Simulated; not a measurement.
# Calculations on Si$_{2}$H$_{4}$ and related structures

**1. Relaxation**

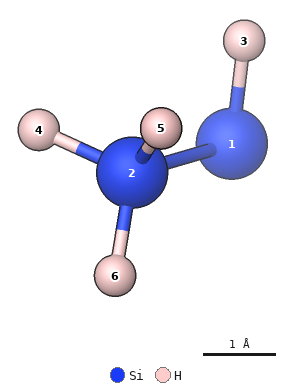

Si2H4, before the relaxation. A ball-and-stick model, seen from a free direction.

Level of theory: RKS PBE0-D4/def2-TZVP.

Input
```yaml
crystal:
  periodic: [false, false, false]
  atoms:
    - {symbol: Si, position_ang: [-1.052085, 0.546843, 0.954812]}
    - {symbol: Si, position_ang: [1.286216, 1.019319, 1.015730]}
    - {symbol: H, position_ang: [-1.222028, 1.558280, -0.173920]}
    - {symbol: H, position_ang: [1.365580, 2.317160, 1.755381]}
    - {symbol: H, position_ang: [1.976429, 1.204314, -0.294205]}
    - {symbol: H, position_ang: [2.071918, 0.020927, 1.795357]}
basis:
  gaussian: {orbitals: def2-TZVP}
hamiltonian: {xc: pbe0, dispersion: d4}
relax: {f_tol: 0.005, max_steps: 200}
```

Launched with:
```bash
dft run in.yaml --threads 4 --pin off --events-out ev --progress --plain --max-ram 9574MiB
```

Question: Where does the relaxation end?

Answer: Over 10 accepted moves (12 points after the start) the energy falls by 0.08 kcal/mol. Largest force component: 0.073 eV/Å at the start, 0.0016 eV/Å at the end. The line search rejected the trial steps at points 7, 11 of the run, counted from 0. The forces were under the threshold at step 8 (counted from 0), but the run went on from there. The largest move after the best rigid fit is that of H3, 0.11 Å. By element the largest moves are H 0.11 Å, Si 0.10 Å. Some distances before and after: Si1–Si2 2.386 → 2.382 Å. Among the angles between lasting bonds that change: Si1–Si2–H5 117.1° → 112.9°, Si2–Si1–H3 89.8° → 87.8°. Cost: 6 s on 4 threads of Arm Neoverse V2, on a shared host.

The structure at the end:

```xyz
6

Si   -1.0371    0.4824    0.8855
Si    1.2818    1.0073    1.0295
H    -1.1751    1.6353   -0.1060
H     1.3373    2.3314    1.7244
H     1.9260    1.1639   -0.3066
H     2.0931    0.0466    1.8263
```

The end point in the same view:

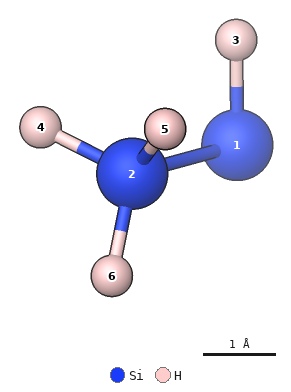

**2. Relaxation**

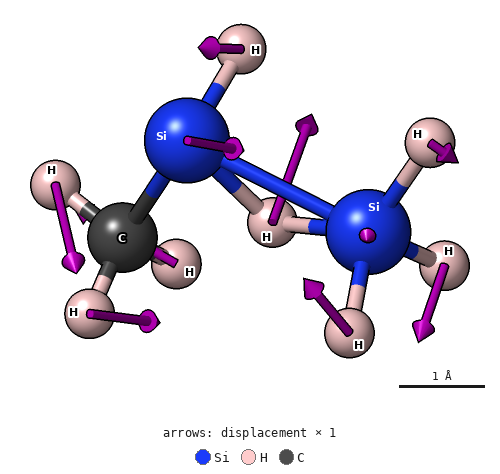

A relaxation of CH$_{8}$Si$_{2}$ (started from a transition state, displaced along its imaginary mode). The starting structure is drawn; purple arrows show the displacements, at their true length. The two geometries are superimposed by the best rigid fit.

The picture is a ball-and-stick view, seen at a tilt.

Computed with RKS PBE0-D4/def2-TZVP.

Input
```yaml
crystal:
  periodic: [false, false, false]
  atoms:
    - {symbol: Si, position_ang: [-1.098536, 0.236422, 0.617585]}
    - {symbol: Si, position_ang: [1.250159, 0.836001, 0.816257]}
    - {symbol: H, position_ang: [0.234482, 0.118432, -0.279873]}
    - {symbol: C, position_ang: [-1.029380, -1.203259, -0.739975]}
    - {symbol: H, position_ang: [-1.386976, 1.421749, -0.296173]}
    - {symbol: H, position_ang: [1.168084, 2.148932, 1.526986]}
    - {symbol: H, position_ang: [2.103630, 1.060810, -0.382723]}
    - {symbol: H, position_ang: [1.925822, -0.165983, 1.675024]}
    - {symbol: H, position_ang: [-0.697424, -2.110593, -0.233548]}
    - {symbol: H, position_ang: [-2.060064, -1.271658, -1.060653]}
    - {symbol: H, position_ang: [-0.409997, -1.070854, -1.642906]}
basis:
  gaussian: {orbitals: def2-TZVP}
hamiltonian: {xc: pbe0, dispersion: d4}
relax: {f_tol: 0.005, max_steps: 200}
```

Run as
```bash
dft run in.yaml --threads 4 --pin off --events-out ev --progress --plain --max-ram 9574MiB
```

Describe the change and its energy.

H3 moves most after the best rigid fit: 1.88 Å. By element the largest moves are H 1.88 Å, Si 1.14 Å, C 0.13 Å. Near-neighbour distances that change, for instance: Si2–H3 1.658 → 3.153 Å, Si1–H3 1.611 → 1.491 Å, Si1–C4 1.980 → 1.877 Å, Si1–Si2 2.432 → 2.341 Å. Bond angles that change, for instance: Si2–Si1–H3 42.7° → 108.7°, H3–Si1–C4 62.4° → 110.2°, H3–Si1–H5 83.1° → 107.4°. Over 33 accepted moves (36 points after the start) the energy falls by 59.7 kcal/mol. Largest force component: 0.6 eV/Å at the start, 0.00072 eV/Å at the end. The line search rejected the trial steps at points 16, 18, 27 of the run, counted from 0. The forces were under the threshold at step 33 (counted from 0), but the run went on from there. The run took 49 s on 4 threads of Arm Neoverse V2, with other jobs on the host.

**3. Reaction**

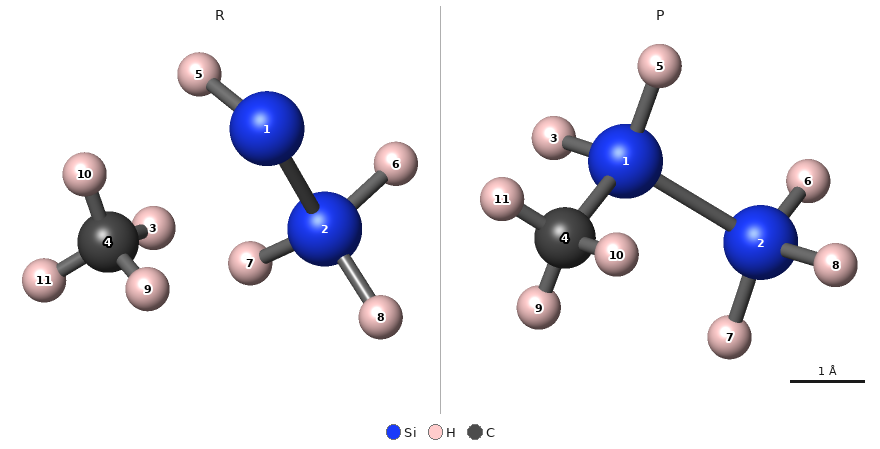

Reactant (R) and product (P) of one elementary step of CH8Si2. Style: ball-and-stick. Shown from a free direction.

Stationary points at PBE0-D4/def2-TZVP, single-point energies with CCSD(T)/CBS, CCSD(T), PBE-D4, B3LYP-D4, PBE0-D4, CAM-B3LYP-D4 (def2-TZVPP where no basis is named). The energies are electronic, without zero-point or thermal terms, and both ends are the relaxed geometries reached downhill from the saddle, with any fragments still in contact. CCSD(T)/CBS stands for a frozen-core estimate: MP2 correlation extrapolated from def2-TZVPP and def2-QZVPP, CCSD(T) minus MP2 from the smaller set.

R:
```xyz
11

Si   -1.0512    0.5494    0.9543
Si    1.2877    1.0186    1.0145
H    -0.3024   -0.4587   -0.6945
C    -0.9093   -1.3427   -0.9921
H    -1.2198    1.5598   -0.1756
H     1.3690    2.3171    1.7527
H     1.9781    1.2012   -0.2956
H     2.0721    0.0200    1.7952
H    -0.7427   -2.1692   -0.3064
H    -1.9689   -1.1124   -1.0715
H    -0.5128   -1.5831   -1.9810
```

P:
```xyz
11

Si   -0.5848    0.5274   -0.3496
Si    1.3119    0.7792    0.9988
H    -0.3918    1.3175   -1.5989
C    -0.8997   -1.2752   -0.7659
H    -1.7596    1.1029    0.3652
H     1.5516    2.2116    1.3239
H     2.5188    0.2476    0.3062
H     1.1475    0.0299    2.2756
H    -0.0506   -1.7029   -1.3034
H    -1.0564   -1.8611    0.1424
H    -1.7871   -1.3769   -1.3944
```

### What is the transition state like, and how high is the barrier?

Counted by bonded pieces, R holds CH₄ + Si₂H₄ and P holds CH₈Si₂. From R over the saddle to P, bonds form: Si1–H3 (2.07 → 1.61 → 1.49 Å), Si1–C4 (2.72 → 2.09 → 1.88 Å). A bond breaks: H3–C4 (1.11 → 1.52 → 2.77 Å). The saddle has one imaginary mode, 1098i cm⁻¹. The end R keeps a soft imaginary mode of 39i cm⁻¹, so it isn't quite a minimum. With CCSD(T)/CBS the barrier is 83.7 kJ/mol from R and 295.0 kJ/mol from P, and P lies 211.3 kJ/mol below R. By Pauling bond orders of the changing bonds the saddle lies closer to P, the lower end, against what Hammond's postulate suggests.

| level | barrier from R (kJ/mol) | barrier from P (kJ/mol) | P less R (kJ/mol) |
| --- | --- | --- | --- |
| CCSD(T)/CBS | 83.7 | 295.0 | −211.3 |
| CCSD(T) | 87.5 | 295.5 | −208.0 |
| PBE-D4 | 55.7 | 252.0 | −196.4 |
| B3LYP-D4 | 86.9 | 289.0 | −202.1 |
| PBE0-D4 | 66.4 | 276.8 | −210.3 |
| CAM-B3LYP-D4 | 90.4 | 304.4 | −213.9 |

Against CCSD(T)/CBS, B3LYP-D4 comes closest on the barrier from R (+3.3 kJ/mol) and PBE-D4 misses most (−28.0 kJ/mol). At 1 of the 3 structures the mean-field solution behind CCSD(T) isn't stable (a lower one of broken symmetry exists), so those energies are less reliable.

Saddle geometry:

```xyz
11

Si   -1.1019    0.3161    0.7052
Si    1.2390    0.8579    0.8361
H     0.0354   -0.0892   -0.3651
C    -0.9481   -1.1727   -0.7590
H    -1.3828    1.4273   -0.2912
H     1.1989    2.1641    1.5481
H     2.0808    1.0576   -0.3829
H     1.9294   -0.1568    1.6766
H    -0.6694   -2.0854   -0.2354
H    -2.0014   -1.2088   -1.0396
H    -0.3801   -1.1101   -1.6927
```

The saddle point in the same view, with dashed sticks for the bonds that form or break:

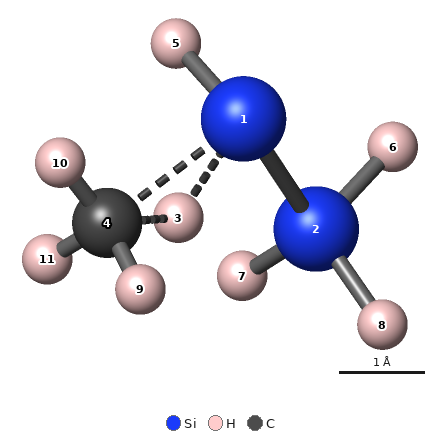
